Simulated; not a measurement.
**C₃H₆: geometry at several levels**

The task, for C₃H₆: geometry at several levels.

Program: an electronic-structure code. Level of theory: the levels named in each step. These are calculated values, not measurements.

## (1) The starting structure

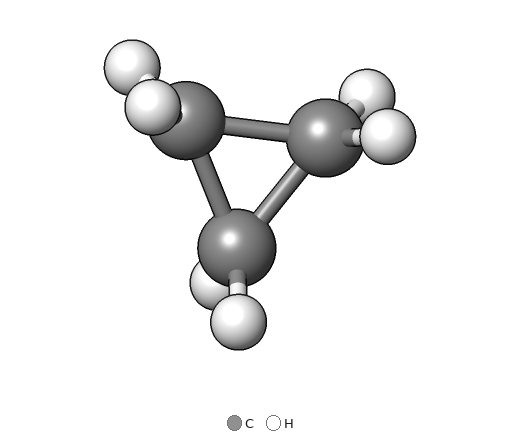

The starting structure, seen from a chosen angle (carbon grey, hydrogen white).

Coordinates:

```xyz
9

C     0.8480    0.1561    0.0557
C    -0.2814   -0.7938   -0.1927
C    -0.5666    0.6378    0.1370
H     1.4088    0.0565    0.9725
H     1.4483    0.4692   -0.7849
H    -0.4543   -1.1310   -1.2034
H    -0.4939   -1.5436    0.5540
H    -0.9741    0.8681    1.1096
H    -0.9347    1.2807   -0.6479
```

## (2) A rough first relaxation, PBE-D4/def2-SVP

input.yaml

```yaml
crystal:
  periodic: [false, false, false]
  atoms:
    - { symbol: C, position_ang: [0.84798, 0.15608, 0.05568] }
    - { symbol: C, position_ang: [-0.28143, -0.79384, -0.19272] }
    - { symbol: C, position_ang: [-0.56657, 0.63777, 0.13702] }
    - { symbol: H, position_ang: [1.40878, 0.05648, 0.97254] }
    - { symbol: H, position_ang: [1.44826, 0.4692, -0.78491] }
    - { symbol: H, position_ang: [-0.45428, -1.13096, -1.20343] }
    - { symbol: H, position_ang: [-0.49389, -1.54363, 0.55403] }
    - { symbol: H, position_ang: [-0.97411, 0.86808, 1.10961] }
    - { symbol: H, position_ang: [-0.93474, 1.28071, -0.64787] }
basis:
  gaussian: { orbitals: def2-SVP }
hamiltonian:
  xc: pbe
  dispersion: d4
relax:
  f_tol: 0.03
  max_steps: 200
```

On the command line:

```
$ dft run input.yaml --threads 2 --pin off --max-ram 5120MiB --backend cpu --events-out ev --progress --plain --runs-dir out
```

The log of the run, shortened:

```text
Warning: RAYON_NUM_THREADS=2 ignored (pool sized by the plan → 2); use --threads N
[...]
Functional definition: PBE
[...]
822 factors; their error is unknown
[...]
mean field -3201.08347651 eV, -117.6376479896 hartree, gradient 3.1e-5 eV, S^2 0.000000; 0 other end points of the search recorded, 0 dependent functions left out
[...]
reference -3201.08350570 eV, -117.6376490623 hartree; 12, 12 occupied and 60, 60 virtual orbitals, 822 factors
relax step   1: F+E_penalty+E_count = -3201.19467626 eV  Δ(F+E_penalty+E_count) = +0.000e0 eV  max|allowed force component| = 7.469e-1 eV/Å  Δτ_max = 0.0000 Å  (23 SCF iters, accepted)
[...]
relax step   3: F+E_penalty+E_count = -3201.25451459 eV  Δ(F+E_penalty+E_count) = -5.133e-3 eV  max|allowed force component| = 6.425e-2 eV/Å  Δτ_max = 0.0086 Å  (26 SCF iters, accepted)
[...]
relax step   4: F+E_penalty+E_count = -3201.25457629 eV  Δ(F+E_penalty+E_count) = -6.169e-5 eV  max|allowed force component| = 7.616e-3 eV/Å  Δτ_max = 0.0009 Å  (27 SCF iters, accepted)
822 factors; their error is unknown
mean field -3201.14364701 eV, -117.6398592146 hartree, gradient 1.6e-5 eV, S^2 0.000000; 1 other end points of the search recorded, 0 dependent functions left out
[...]
reference -3201.14367643 eV, -117.6398602956 hartree; 12, 12 occupied and 60, 60 virtual orbitals, 822 factors
Total energy: -3201.25460570 eV, -117.6439368713 hartree
Atom 0 at     0.855999     0.157521     0.056213 Å, force     0.007616     0.001309     0.000593 eV/Å
Atom 1 at    -0.284090    -0.801354    -0.194557 Å, force    -0.002475    -0.007024    -0.001900 eV/Å
Atom 2 at    -0.571907     0.643800     0.138328 Å, force    -0.004956     0.005687     0.001300 eV/Å
Atom 3 at     1.426854     0.055467     0.992801 Å, force    -0.005170    -0.001621     0.002541 eV/Å
Atom 4 at     1.467191     0.477097    -0.802741 Å, force    -0.005079    -0.000233    -0.003214 eV/Å
Atom 5 at    -0.460091    -1.143818    -1.226656 Å, force     0.001797     0.005367    -0.001733 eV/Å
Atom 6 at    -0.500401    -1.565463     0.568879 Å, force     0.001571     0.004104     0.004044 eV/Å
Atom 7 at    -0.986965     0.877485     1.131607 Å, force     0.003361    -0.004389     0.002086 eV/Å
Atom 8 at    -0.946590     1.299155    -0.663924 Å, force     0.003334    -0.003200    -0.003718 eV/Å
Dipole moment:    -0.000001    -0.000000    -0.000000 e Å
```

It took 1.8 s on 2 threads of AMD EPYC 9B45 (Zen 5), shared host; peak memory 0.14 GiB.

Step by step:

| step | E - E(step 1) (eV) | largest force component (eV/Å) |
| --- | --- | --- |
| 1 | 0.0000 | 0.7469 |
| 2 | -0.0547 | 0.1925 |
| 3 | -0.0598 | 0.0643 |
| 4 | -0.0599 | 0.0076 |

Step 1 is the start.

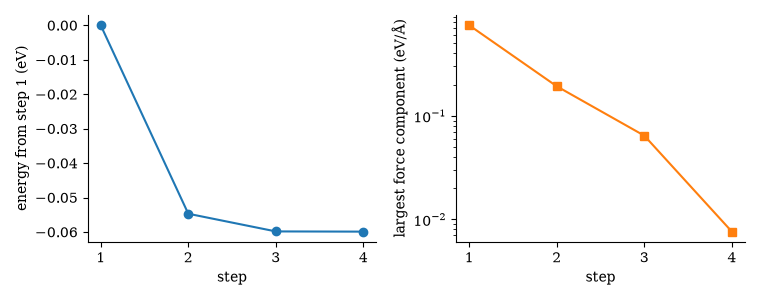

Energy and largest force along the relaxation.

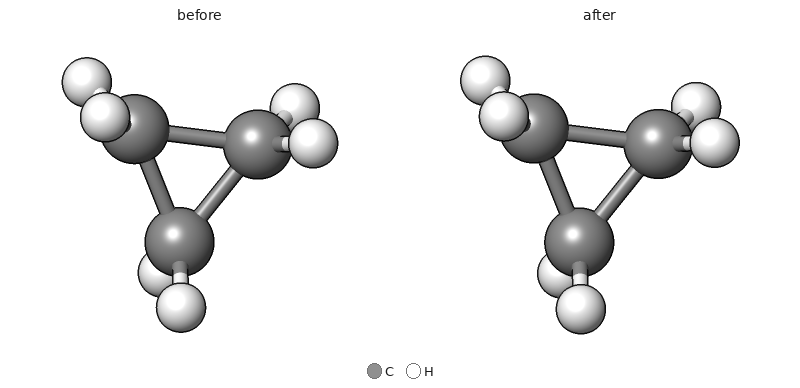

Before and after, at one scale. The change is too small to see at this scale.

Before: Bond lengths: C1–C2 1.497 Å, C1–C3 1.497 Å, C2–C3 1.497 Å, C1–H4 1.079 Å, C1–H5 1.079 Å, C2–H6 1.079 Å, C2–H7 1.079 Å, C3–H8 1.079 Å, C3–H9 1.079 Å. Angles (14 of 18 angles, heavy atoms first): C1–C2–C3 60.0°, C2–C1–C3 60.0°, C1–C3–C2 60.0°, C1–C2–H6 118.3°, C1–C2–H7 118.3°, C3–C2–H6 118.3°, C3–C2–H7 118.3°, C2–C1–H4 118.3°, C2–C1–H5 118.3°, C3–C1–H4 118.3°, C3–C1–H5 118.3°, C1–C3–H8 118.3°, C1–C3–H9 118.3°, C2–C3–H8 118.3°.

After: Bond lengths: C1–C2 1.511 Å, C1–C3 1.511 Å, C2–C3 1.511 Å, C1–H4 1.102 Å, C1–H5 1.102 Å, C2–H6 1.102 Å, C2–H7 1.102 Å, C3–H8 1.102 Å, C3–H9 1.102 Å. Angles (14 of 18 angles, heavy atoms first): C1–C2–C3 60.0°, C2–C1–C3 60.0°, C1–C3–C2 60.0°, C1–C2–H6 118.3°, C1–C2–H7 118.3°, C3–C2–H6 118.3°, C3–C2–H7 118.3°, C2–C1–H4 118.3°, C2–C1–H5 118.3°, C3–C1–H4 118.3°, C3–C1–H5 118.3°, C1–C3–H8 118.3°, C1–C3–H9 118.3°, C2–C3–H8 118.3°.

## (3) Relaxation, HF/STO-3G

input.yaml

```yaml
crystal:
  periodic: [false, false, false]
  atoms:
    - { symbol: C, position_ang: [0.85599911, 0.15752065, 0.0562134] }
    - { symbol: C, position_ang: [-0.28409034, -0.80135422, -0.19455694] }
    - { symbol: C, position_ang: [-0.57190735, 0.6438003, 0.1383278] }
    - { symbol: H, position_ang: [1.42685398, 0.05546673, 0.99280133] }
    - { symbol: H, position_ang: [1.46719107, 0.47709659, -0.80274118] }
    - { symbol: H, position_ang: [-0.46009073, -1.14381771, -1.22665623] }
    - { symbol: H, position_ang: [-0.50040079, -1.56546254, 0.56887927] }
    - { symbol: H, position_ang: [-0.9869653, 0.87748499, 1.13160678] }
    - { symbol: H, position_ang: [-0.94658965, 1.29915522, -0.66392424] }
basis:
  gaussian: { orbitals: STO-3G }
hamiltonian:
  xc: hf
relax:
  f_tol: 0.002
  max_steps: 150
```

On the command line:

```
$ dft run input.yaml --threads 2 --pin off --max-ram 5120MiB --backend cpu --events-out ev --progress --plain --runs-dir out
```

The log of the run, shortened:

```text
Warning: RAYON_NUM_THREADS=2 ignored (pool sized by the plan → 2); use --threads N
[...]
Functional definition: HF
[...]
321 factors; integrals over basis functions are off by at most 1.3e-5 eV
[...]
mean field -3147.37342509 eV, -115.6638400058 hartree, gradient 1.5e-5 eV, S^2 0.000000; 0 other end points of the search recorded, 0 dependent functions left out
[...]
reference -3147.37342509 eV, -115.6638400058 hartree; 12, 12 occupied and 9, 9 virtual orbitals, 321 factors
relax step   1: F+E_penalty+E_count = -3147.37342509 eV  Δ(F+E_penalty+E_count) = +0.000e0 eV  max|allowed force component| = 8.712e-1 eV/Å  Δτ_max = 0.0000 Å  (21 SCF iters, accepted)
[...]
relax step   3: F+E_penalty+E_count = -3147.43655918 eV  Δ(F+E_penalty+E_count) = -3.599e-4 eV  max|allowed force component| = 7.510e-3 eV/Å  Δτ_max = 0.0026 Å  (20 SCF iters, accepted)
[...]
reference -3147.43656001 eV, -115.6661601712 hartree; 12, 12 occupied and 9, 9 virtual orbitals, 321 factors
Total energy: -3147.43656001 eV, -115.6661601712 hartree
Atom 0 at     0.851241     0.156641     0.055904 Å, force     0.001601     0.000303     0.000086 eV/Å
Atom 1 at    -0.282513    -0.796900    -0.193482 Å, force    -0.000524    -0.001506    -0.000332 eV/Å
Atom 2 at    -0.568729     0.640224     0.137562 Å, force    -0.001068     0.001202     0.000246 eV/Å
Atom 3 at     1.410515     0.056274     0.975123 Å, force    -0.000385    -0.000075     0.000185 eV/Å
Atom 4 at     1.450105     0.470135    -0.787250 Å, force    -0.000353    -0.000061    -0.000235 eV/Å
Atom 5 at    -0.454895    -1.132071    -1.206285 Å, force     0.000077     0.000416    -0.000112 eV/Å
Atom 6 at    -0.494497    -1.545918     0.556091 Å, force     0.000160     0.000279     0.000283 eV/Å
Atom 7 at    -0.975401     0.868834     1.112334 Å, force     0.000196    -0.000367     0.000130 eV/Å
Atom 8 at    -0.935825     1.282671    -0.650047 Å, force     0.000296    -0.000191    -0.000251 eV/Å
Dipole moment:     0.000000    -0.000000     0.000000 e Å
```

Wall time 0.48 s (2 threads of AMD EPYC 9B45 (Zen 5), shared host); peak memory 0.091 GiB.

Relaxation path:

| step | E - E(step 1) (eV) | largest force component (eV/Å) |
| --- | --- | --- |
| 1 | 0.0000 | 0.8712 |
| 2 | -0.0628 | 0.0906 |
| 3 | -0.0631 | 0.0075 |
| 4 | -0.0631 | 0.0016 |

Step 1 is the start.

Before: Bond lengths: C1–C2 1.511 Å, C1–C3 1.511 Å, C2–C3 1.511 Å, C1–H4 1.102 Å, C1–H5 1.102 Å, C2–H6 1.102 Å, C2–H7 1.102 Å, C3–H8 1.102 Å, C3–H9 1.102 Å. Angles (14 of 18 angles, heavy atoms first): C1–C2–C3 60.0°, C2–C1–C3 60.0°, C1–C3–C2 60.0°, C1–C2–H6 118.3°, C1–C2–H7 118.3°, C3–C2–H6 118.3°, C3–C2–H7 118.3°, C2–C1–H4 118.3°, C2–C1–H5 118.3°, C3–C1–H4 118.3°, C3–C1–H5 118.3°, C1–C3–H8 118.3°, C1–C3–H9 118.3°, C2–C3–H8 118.3°.

After: Bond lengths: C1–C2 1.502 Å, C1–C3 1.502 Å, C2–C3 1.502 Å, C1–H4 1.081 Å, C1–H5 1.081 Å, C2–H6 1.081 Å, C2–H7 1.081 Å, C3–H8 1.081 Å, C3–H9 1.081 Å. Angles (14 of 18 angles, heavy atoms first): C1–C2–C3 60.0°, C2–C1–C3 60.0°, C1–C3–C2 60.0°, C1–C2–H6 118.2°, C1–C2–H7 118.2°, C3–C2–H6 118.2°, C3–C2–H7 118.2°, C2–C1–H4 118.2°, C2–C1–H5 118.2°, C3–C1–H4 118.2°, C3–C1–H5 118.2°, C1–C3–H8 118.2°, C1–C3–H9 118.2°, C2–C3–H8 118.2°.

## (4) Relaxation, HF/6-31G*

input.yaml, as its differences from that of step 3:

```diff
@@ -13,3 +13,3 @@
 basis:
-  gaussian: { orbitals: STO-3G }
+  gaussian: { orbitals: "6-31G*" }
 hamiltonian:
```

On the command line:

```
$ dft run input.yaml --threads 2 --pin off --max-ram 5120MiB --backend cpu --events-out ev --progress --plain --runs-dir out
```

The log of the run, shortened:

```text
Warning: RAYON_NUM_THREADS=2 ignored (pool sized by the plan → 2); use --threads N
[...]
[... 1 set-up line as earlier in the session ...]
[...]
705 factors; integrals over basis functions are off by at most 3.7e-4 eV
[...]
mean field -3185.25141214 eV, -117.0558303551 hartree, gradient 7.2e-5 eV, S^2 0.000000; 0 other end points of the search recorded, 0 dependent functions left out
[...]
reference -3185.25141214 eV, -117.0558303551 hartree; 12, 12 occupied and 45, 45 virtual orbitals, 705 factors
relax step   1: F+E_penalty+E_count = -3185.25141214 eV  Δ(F+E_penalty+E_count) = +0.000e0 eV  max|allowed force component| = 8.688e-1 eV/Å  Δτ_max = 0.0000 Å  (22 SCF iters, accepted)
[...]
relax step   3: F+E_penalty+E_count = -3185.33398491 eV  Δ(F+E_penalty+E_count) = -4.101e-3 eV  max|allowed force component| = 1.246e-2 eV/Å  Δτ_max = 0.0076 Å  (19 SCF iters, accepted)
[...]
reference -3185.33399397 eV, -117.0588651816 hartree; 12, 12 occupied and 45, 45 virtual orbitals, 705 factors
Total energy: -3185.33399397 eV, -117.0588651816 hartree
Atom 0 at     0.848471     0.156131     0.055721 Å, force     0.001068     0.000197     0.000068 eV/Å
Atom 1 at    -0.281594    -0.794307    -0.192852 Å, force    -0.000353    -0.001002    -0.000239 eV/Å
Atom 2 at    -0.566877     0.638140     0.137114 Å, force    -0.000713     0.000805     0.000171 eV/Å
Atom 3 at     1.403724     0.055710     0.971720 Å, force    -0.000490    -0.000163     0.000362 eV/Å
Atom 4 at     1.443181     0.468178    -0.784749 Å, force    -0.000464    -0.000013    -0.000426 eV/Å
Atom 5 at    -0.452689    -1.126345    -1.201773 Å, force     0.000149     0.000547    -0.000279 eV/Å
Atom 6 at    -0.492153    -1.538806     0.554697 Å, force     0.000166     0.000348     0.000499 eV/Å
Atom 7 at    -0.970758     0.864365     1.108271 Å, force     0.000294    -0.000465     0.000309 eV/Å
Atom 8 at    -0.931305     1.276824    -0.648200 Å, force     0.000342    -0.000254    -0.000464 eV/Å
Dipole moment:     0.000000     0.000000     0.000000 e Å
```

It took 1 s on 2 threads of AMD EPYC 9B45 (Zen 5), shared host; peak memory 0.11 GiB.

The steps of the relaxation:

```
step  energy from step 1 (eV)  largest force component (eV/Å)
   1                   0.0000                          0.8688
   2                  -0.0785                          0.1821
   3                  -0.0826                          0.0125
   4                  -0.0826                          0.0011
```

Step 1 is the start.

Before: Bond lengths: C1–C2 1.511 Å, C1–C3 1.511 Å, C2–C3 1.511 Å, C1–H4 1.102 Å, C1–H5 1.102 Å, C2–H6 1.102 Å, C2–H7 1.102 Å, C3–H8 1.102 Å, C3–H9 1.102 Å. Angles (14 of 18 angles, heavy atoms first): C1–C2–C3 60.0°, C2–C1–C3 60.0°, C1–C3–C2 60.0°, C1–C2–H6 118.3°, C1–C2–H7 118.3°, C3–C2–H6 118.3°, C3–C2–H7 118.3°, C2–C1–H4 118.3°, C2–C1–H5 118.3°, C3–C1–H4 118.3°, C3–C1–H5 118.3°, C1–C3–H8 118.3°, C1–C3–H9 118.3°, C2–C3–H8 118.3°.

After: Bond lengths: C1–C2 1.497 Å, C1–C3 1.497 Å, C2–C3 1.497 Å, C1–H4 1.076 Å, C1–H5 1.076 Å, C2–H6 1.076 Å, C2–H7 1.076 Å, C3–H8 1.076 Å, C3–H9 1.076 Å. Angles (14 of 18 angles, heavy atoms first): C1–C2–C3 60.0°, C2–C1–C3 60.0°, C1–C3–C2 60.0°, C1–C2–H6 118.1°, C1–C2–H7 118.1°, C3–C2–H6 118.1°, C3–C2–H7 118.1°, C2–C1–H4 118.1°, C2–C1–H5 118.1°, C3–C1–H4 118.1°, C3–C1–H5 118.1°, C1–C3–H8 118.1°, C1–C3–H9 118.1°, C2–C3–H8 118.1°.

## (5) Relaxation, LDA/def2-SVP

input.yaml, as its differences from that of step 4:

```diff
@@ -13,5 +13,5 @@
 basis:
-  gaussian: { orbitals: "6-31G*" }
+  gaussian: { orbitals: def2-SVP }
 hamiltonian:
-  xc: hf
+  xc: lda
 relax:
```

On the command line:

```
$ dft run input.yaml --threads 2 --pin off --max-ram 5120MiB --backend cpu --events-out ev --progress --plain --runs-dir out
```

The log of the run, shortened:

```text
Warning: RAYON_NUM_THREADS=2 ignored (pool sized by the plan → 2); use --threads N
[...]
Functional definition: SPW92
[...]
822 factors; their error is unknown
[...]
mean field -3174.99635244 eV, -116.6789638623 hartree, gradient 3.3e-5 eV, S^2 0.000000; 0 other end points of the search recorded, 0 dependent functions left out
[...]
reference -3174.99637983 eV, -116.6789648687 hartree; 12, 12 occupied and 60, 60 virtual orbitals, 822 factors
relax step   1: F+E_penalty+E_count = -3174.99635244 eV  Δ(F+E_penalty+E_count) = +0.000e0 eV  max|allowed force component| = 6.729e-1 eV/Å  Δτ_max = 0.0000 Å  (23 SCF iters, accepted)
[...]
relax step   5: F+E_penalty+E_count = -3175.00488559 eV  Δ(F+E_penalty+E_count) = -4.059e-5 eV  max|allowed force component| = 3.171e-3 eV/Å  Δτ_max = 0.0011 Å  (27 SCF iters, accepted)
[...]
reference -3175.00491516 eV, -116.6792785366 hartree; 12, 12 occupied and 60, 60 virtual orbitals, 822 factors
Total energy: -3175.00491516 eV, -116.6792785366 hartree
Atom 0 at     0.847959     0.156036     0.055688 Å, force    -0.000012    -0.000002     0.000000 eV/Å
Atom 1 at    -0.281420    -0.793824    -0.192734 Å, force     0.000005     0.000010     0.000001 eV/Å
Atom 2 at    -0.566529     0.637753     0.137031 Å, force     0.000007    -0.000009    -0.000001 eV/Å
Atom 3 at     1.420095     0.053849     0.993977 Å, force     0.000026    -0.000004    -0.000012 eV/Å
Atom 4 at     1.460504     0.476240    -0.804793 Å, force     0.000020     0.000012     0.000015 eV/Å
Atom 5 at    -0.457812    -1.137155    -1.226746 Å, force     0.000003    -0.000028     0.000004 eV/Å
Atom 6 at    -0.498215    -1.559550     0.572010 Å, force    -0.000019    -0.000014    -0.000015 eV/Å
Atom 7 at    -0.982497     0.872072     1.132137 Å, force    -0.000006     0.000028    -0.000004 eV/Å
Atom 8 at    -0.942084     1.294469    -0.666619 Å, force    -0.000025     0.000007     0.000012 eV/Å
Dipole moment:    -0.000001    -0.000000    -0.000000 e Å
```

Wall time 1.6 s (2 threads of AMD EPYC 9B45 (Zen 5), shared host); peak memory 0.14 GiB.

The steps of the relaxation:

```csv
step,energy from step 1 (eV),largest force component (eV/Å)
1,0.0000,0.6729
2,-0.0071,0.2840
3,-0.0085,0.0170
4,-0.0082,0.0510
5,-0.0085,0.0032
6,-0.0085,0.0000
```

Step 1 is the start. Step 4 was tried and not accepted.

Before: Bond lengths: C1–C2 1.511 Å, C1–C3 1.511 Å, C2–C3 1.511 Å, C1–H4 1.102 Å, C1–H5 1.102 Å, C2–H6 1.102 Å, C2–H7 1.102 Å, C3–H8 1.102 Å, C3–H9 1.102 Å. Angles (14 of 18 angles, heavy atoms first): C1–C2–C3 60.0°, C2–C1–C3 60.0°, C1–C3–C2 60.0°, C1–C2–H6 118.3°, C1–C2–H7 118.3°, C3–C2–H6 118.3°, C3–C2–H7 118.3°, C2–C1–H4 118.3°, C2–C1–H5 118.3°, C3–C1–H4 118.3°, C3–C1–H5 118.3°, C1–C3–H8 118.3°, C1–C3–H9 118.3°, C2–C3–H8 118.3°.

After: Bond lengths: C1–C2 1.496 Å, C1–C3 1.496 Å, C2–C3 1.496 Å, C1–H4 1.104 Å, C1–H5 1.104 Å, C2–H6 1.104 Å, C2–H7 1.104 Å, C3–H8 1.104 Å, C3–H9 1.104 Å. Angles (14 of 18 angles, heavy atoms first): C1–C2–C3 60.0°, C2–C1–C3 60.0°, C1–C3–C2 60.0°, C1–C2–H6 118.3°, C1–C2–H7 118.3°, C3–C2–H6 118.3°, C3–C2–H7 118.3°, C2–C1–H4 118.3°, C2–C1–H5 118.3°, C3–C1–H4 118.3°, C3–C1–H5 118.3°, C1–C3–H8 118.3°, C1–C3–H9 118.3°, C2–C3–H8 118.3°.

## (6) Relaxation, PBE-D4/def2-SVP

input.yaml, as its differences from that of step 5:

```diff
@@ -15,3 +15,4 @@
 hamiltonian:
-  xc: lda
+  xc: pbe
+  dispersion: d4
 relax:
```

On the command line:

```
$ dft run input.yaml --threads 2 --pin off --max-ram 5120MiB --backend cpu --events-out ev --progress --plain --runs-dir out
```

The log of the run, shortened:

```text
Warning: RAYON_NUM_THREADS=2 ignored (pool sized by the plan → 2); use --threads N
[...]
[... 1 set-up line as earlier in the session ...]
[...]
822 factors; their error is unknown
[...]
mean field -3201.14364701 eV, -117.6398592146 hartree, gradient 3.5e-5 eV, S^2 0.000000; 0 other end points of the search recorded, 0 dependent functions left out
[...]
reference -3201.14367643 eV, -117.6398602956 hartree; 12, 12 occupied and 60, 60 virtual orbitals, 822 factors
relax step   1: F+E_penalty+E_count = -3201.25457629 eV  Δ(F+E_penalty+E_count) = +0.000e0 eV  max|allowed force component| = 7.614e-3 eV/Å  Δτ_max = 0.0000 Å  (23 SCF iters, accepted)
[...]
relax step   2: F+E_penalty+E_count = -3201.25458851 eV  Δ(F+E_penalty+E_count) = -1.222e-5 eV  max|allowed force component| = 6.461e-3 eV/Å  Δτ_max = 0.0005 Å  (27 SCF iters, accepted)
[...]
reference -3201.14368659 eV, -117.6398606691 hartree; 12, 12 occupied and 60, 60 virtual orbitals, 822 factors
Total energy: -3201.25462119 eV, -117.6439374403 hartree
Atom 0 at     0.856014     0.157520     0.056215 Å, force     0.001428     0.000242     0.000145 eV/Å
Atom 1 at    -0.284092    -0.801365    -0.194562 Å, force    -0.000481    -0.001306    -0.000415 eV/Å
Atom 2 at    -0.571911     0.643811     0.138331 Å, force    -0.000944     0.001063     0.000269 eV/Å
Atom 3 at     1.426118     0.055240     0.993185 Å, force     0.000016    -0.000054     0.000024 eV/Å
Atom 4 at     1.466478     0.477056    -0.803217 Å, force    -0.000022     0.000060    -0.000022 eV/Å
Atom 5 at    -0.459843    -1.143043    -1.226920 Å, force     0.000067    -0.000028    -0.000041 eV/Å
Atom 6 at    -0.500167    -1.564890     0.569465 Å, force    -0.000063     0.000035     0.000041 eV/Å
Atom 7 at    -0.986493     0.876848     1.131916 Å, force     0.000072     0.000057     0.000050 eV/Å
Atom 8 at    -0.946103     1.298713    -0.664463 Å, force    -0.000072    -0.000069    -0.000053 eV/Å
Dipole moment:    -0.000001    -0.000000    -0.000000 e Å
```

It took 1.5 s on 2 threads of AMD EPYC 9B45 (Zen 5), shared host; peak memory 0.14 GiB.

Relaxation path:

| step | energy from step 1 (eV) | largest force component (eV/Å) |
| --- | --- | --- |
| 1 | 0.0000 | 0.0076 |
| 2 | 0.0000 | 0.0065 |
| 3 | 0.0000 | 0.0014 |

Step 1 is the start.

Before: Bond lengths: C1–C2 1.511 Å, C1–C3 1.511 Å, C2–C3 1.511 Å, C1–H4 1.102 Å, C1–H5 1.102 Å, C2–H6 1.102 Å, C2–H7 1.102 Å, C3–H8 1.102 Å, C3–H9 1.102 Å. Angles (14 of 18 angles, heavy atoms first): C1–C2–C3 60.0°, C2–C1–C3 60.0°, C1–C3–C2 60.0°, C1–C2–H6 118.3°, C1–C2–H7 118.3°, C3–C2–H6 118.3°, C3–C2–H7 118.3°, C2–C1–H4 118.3°, C2–C1–H5 118.3°, C3–C1–H4 118.3°, C3–C1–H5 118.3°, C1–C3–H8 118.3°, C1–C3–H9 118.3°, C2–C3–H8 118.3°.

After: Bond lengths: C1–C2 1.511 Å, C1–C3 1.511 Å, C2–C3 1.511 Å, C1–H4 1.102 Å, C1–H5 1.102 Å, C2–H6 1.102 Å, C2–H7 1.102 Å, C3–H8 1.102 Å, C3–H9 1.102 Å. Angles (14 of 18 angles, heavy atoms first): C1–C2–C3 60.0°, C2–C1–C3 60.0°, C1–C3–C2 60.0°, C1–C2–H6 118.2°, C1–C2–H7 118.2°, C3–C2–H6 118.2°, C3–C2–H7 118.2°, C2–C1–H4 118.2°, C2–C1–H5 118.2°, C3–C1–H4 118.2°, C3–C1–H5 118.2°, C1–C3–H8 118.2°, C1–C3–H9 118.2°, C2–C3–H8 118.2°.

(Continued in part 2 of 2.)
